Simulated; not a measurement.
# C2H2F2O (SMILES OC=C(F)F): what the fields show

Input file:

```
crystal:
  periodic: [false, false, false]
  atoms:
    - {symbol: O, position_ang: [-1.353955, 0.324884, 0.448947]}
    - {symbol: C, position_ang: [-0.004233, 0.326395, 0.267332]}
    - {symbol: C, position_ang: [0.596555, -0.647880, -0.393614]}
    - {symbol: F, position_ang: [-0.006666, -1.653035, -0.981065]}
    - {symbol: F, position_ang: [1.905478, -0.742231, -0.509919]}
    - {symbol: H, position_ang: [-1.678898, 1.226979, 0.395184]}
    - {symbol: H, position_ang: [0.602918, 1.096888, 0.727534]}
basis:
  gaussian: {orbitals: def2-TZVPP}
hamiltonian: {xc: pbe0, dispersion: d4}
output: {orbitals: {seedname: orbitals}}
```

Run with:

```sh
dft run in.yaml --threads 2 --pin off --events-out ev --progress --plain --max-ram 4352MiB
```

Geometry: PBE0-D4/def2-TZVP.

Method: RKS PBE0-D4/def2-TZVPP.

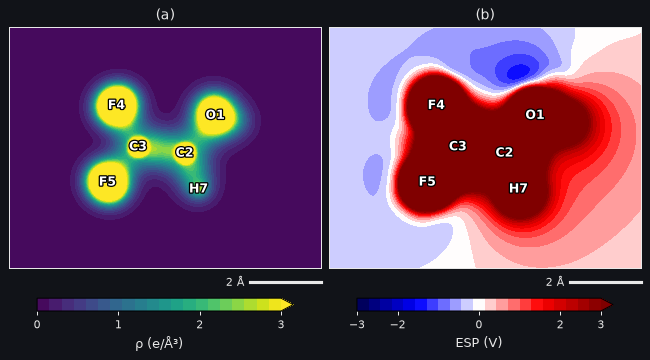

Figure 1. (a) total electron density; (b) electrostatic potential on the plane of atoms C2, C3 and F4.

Q: Read the bonding off the picture.

A: Atoms in the plane: O, C, F and H.
C–F (1.31 Å): ρ is about 2.5 e/Å³ halfway.
C–C (1.32 Å): ρ is about 2.4 e/Å³ halfway.
C–O (1.36 Å): ρ is about 2.3 e/Å³ halfway, with its minimum of 2 e/Å³ about 0.5 Å from C.
C–H (1.08 Å): ρ is about 2.1 e/Å³ halfway.
In this plane, outside the dense part of the molecule, the potential is most negative (−1.5 V) near O1.

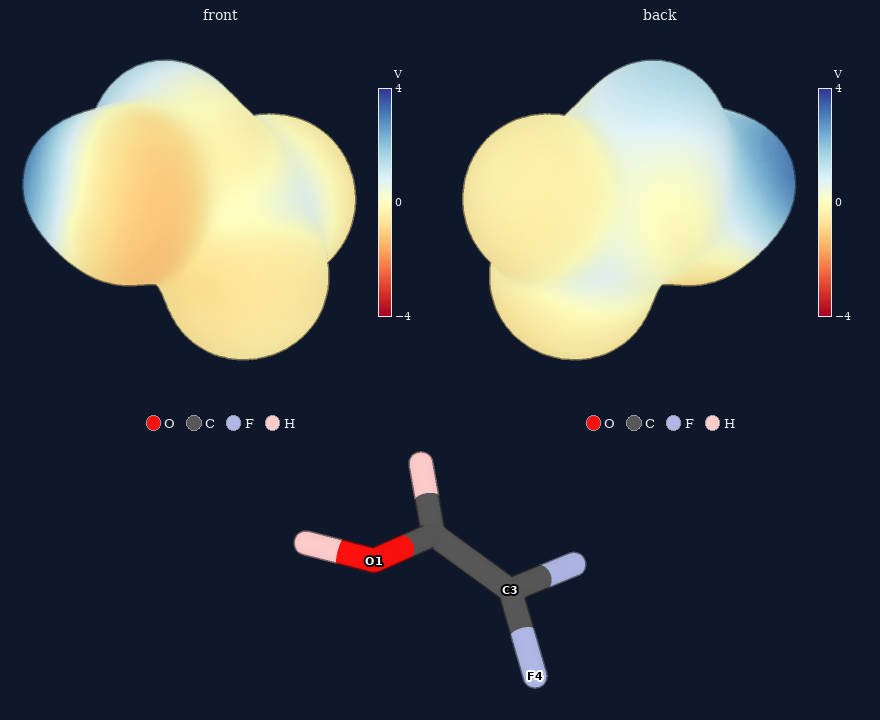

Figure 2. The molecular electrostatic potential painted on the density surface at 0.002 e/bohr³, seen from the front and from behind; the colour scale runs from red (negative) to blue (positive). The bare structure is drawn below in the same view.

Q: Which sites attract a positive test charge, and which a negative one?

A: A positive charge is drawn to the negative regions and a negative charge to the positive ones. The most negative region (about −1.2 V) lies over O1, the most positive (about +3.0 V) over H6. O1 is a likely acceptor of a hydrogen bond.

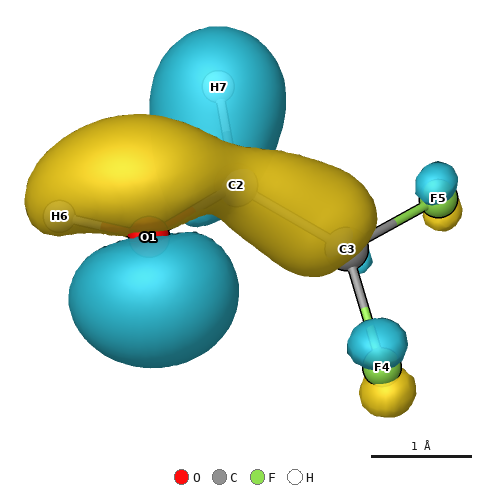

Figure 3. The HOMO−1 at ±0.15 Å⁻³ᐟ² (yellow and cyan are the two phases), seen at a tilt.

Q: Where does this orbital lie, and at what energy?

A: It lies mainly on O1 (about 60 %), C2 (about 20 %) and H7 (about 10 %). Its energy is −10.06 eV.

Run time: the PBE0-D4/def2-TZVPP single point behind this (7 atoms in its input) took 2.3 s of wall time on 2 threads of Arm Neoverse V1. The host was shared with other jobs. The program was a development build.
